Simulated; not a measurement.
# AcN: the cost of one run

Method: DFT PBEsol, scalar-relativistic, plane waves, PAW.

1 further run of the same task is left out (it didn't finish).

### 1 Starting point

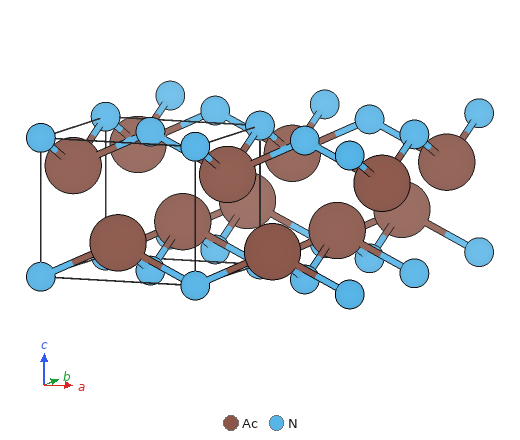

The starting structure, seen slightly off an axis (actinium brown, nitrogen blue). 2×2×1 cells are drawn. Atoms on the faces are drawn again on the opposite ones.

Coordinates:

```
CELL_PARAMETERS angstrom
4.54971 0.00000 0.00000
0.00000 4.54971 0.00000
0.00000 0.00000 3.81117
ATOMIC_POSITIONS crystal
Ac 0.50000 0.00000 0.27601
Ac 0.00000 0.50000 0.72399
N 0.00000 0.00000 0.00000
N 0.50000 0.50000 0.00000
```

This cell comes from an earlier session at PBEsol: 19.723 Å³/atom at 0.07 GPa, on a 6×6×6 mesh.

The changes: atom 2 (Ac) moved 0.02 Å along y; strain e3 = -0.02, atoms carried along.

### 2 Atom 2 (Ac) moved 0.02 Å along y

The input, input.yaml:

```yaml
crystal:
  lattice:
    - [4.5497132696, 0.0, 0.0]
    - [0.0, 4.5497132696, 0.0]
    - [0.0, 0.0, 3.8111708994]
  atoms:
    - { symbol: Ac, position: [0.5, 0.0, 0.2760051107] }
    - { symbol: Ac, position: [0.0, 0.5043958814, 0.7239948893] }
    - { symbol: "N", position: [0.0, 0.0, 0.0] }
    - { symbol: "N", position: [0.5, 0.5, 0.0] }
basis:
  ecutwfc: 600
  ecutrho_ratio: 5
kpoints:
  mp_grid: { grid: [6, 6, 6] }
hamiltonian:
  xc: pbesol
scf:
  occupations: { method: gaussian, width: 0.05 }
output:
  forces: true
  stress: true
  eigenvalues: true
  write_density: true
  write_potential: true
  elf: true
  volumetric_format: npy
```

Command:

```console
$ dft run input.yaml --threads 4 --pin off --max-ram 4096MiB --backend cpu --events-out ev --progress --plain --runs-dir out
```

Q: Estimate wall time and peak memory on 4 threads of Arm Neoverse N1, shared host.

About 20 s, with a peak of 0.66 GiB.
